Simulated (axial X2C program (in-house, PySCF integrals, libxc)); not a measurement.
ThC⁻: relativistic diatomic calculation

- system: ThC⁻, single determinant with Ω = 1/2. The distance is the PBE0 minimum at charge −1.
- method: expectation values, HF and Kohn-Sham, two-component X2C with atomic mean-field Coulomb and Gaunt terms, Th dyall-cv3z, C dyall-av3z (cores contracted) (axial X2C program (in-house, PySCF integrals, libxc))

**Output**
```
two-component X2C + atomic mean field  PBE0
basis functions 285  fitting functions 1240  grid points 5078
iter        total energy     max residual
   1     -26517.528223587     9.37e-05
   2     -26517.528223588     8.53e-06
converged
one-electron -36286.85468355  Coulomb 10123.44082539  exact exchange -116.09078426  xc functional -355.75138960  nuclear repulsion 145.94264244  atomic mean-field constant -28.21483400
```

**Expectation values by level of theory**

| quantity | PBE0 | HF | r2SCAN | PBE50 | BHandHLYP |
| --- | --- | --- | --- | --- | --- |
| effective field for an electron dipole moment (GV/cm) | −6.07 | 123 | −9.86 | −3.91 | −2.89 |
| field gradient at the first nucleus (a.u.) | −5.34 | −3.57 | −5.48 | −5.34 | −5.62 |
| field gradient at the second nucleus (a.u.) | 0.365 | 0.221 | 0.382 | 0.324 | 0.339 |
| A∥/gI, first nucleus (MHz) | 1040 | 1850 | 1070 | 978 | 1020 |
| A∥/gI, second nucleus (MHz) | 124 | 167 | 132 | 122 | 136 |

Each column comes from one determinant, in a basis with contracted cores. The levels disagree widely: the effective field runs from −9.86 to 123 GV/cm. They may not all have settled in the same state, and these values aren't reliable properties of the molecule.

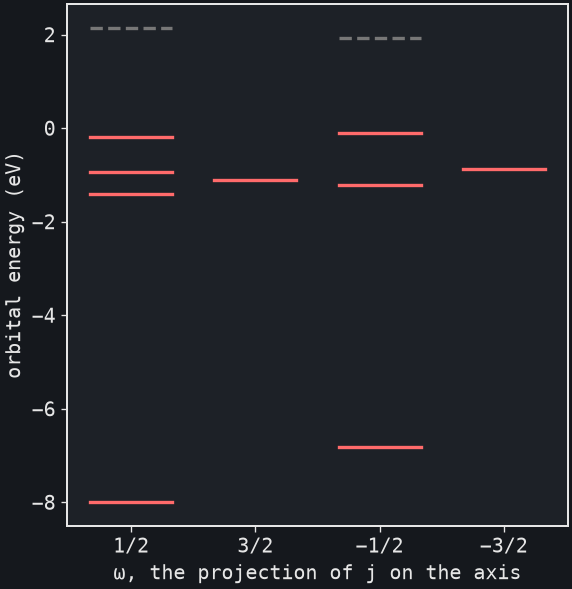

*Orbital energies (PBE0) near the frontier at 1.96 Å, filled (solid) and empty (dashed).*

The highest filled spinor (−1/2; 60 % Th s, 14 % Th p) lies at −0.11 eV, the lowest empty one (−1/2; 43 % Th p, 27 % Th d) at 1.92 eV.

**Input**
```
{"zs": [90, 6], "q": -1, "bas": ["dyall-cv3z", "dyall-av3z"], "r0": 2.1, "levels": ["PBE0", "HF", "r2SCAN", "PBE50", "BHandHLYP"], "nst": 2}
```

The line is the task of a batch: nuclear charges, charge, bases, the levels to run, a first guess of the distance and further settings. This report covers the levels named above. The log is that of the reference distance, started from orbitals converged before.

Launched within a batch (the task file carries these settings):
```bash
python <driver script> task.json out
```

**Summary**

- outcome: converged; the levels of theory disagree widely
- hardware: 1 thread of Arm Neoverse V1, 24 GiB of memory available, shared host
- wall time: 13 s
- peak memory: 0.57 GiB
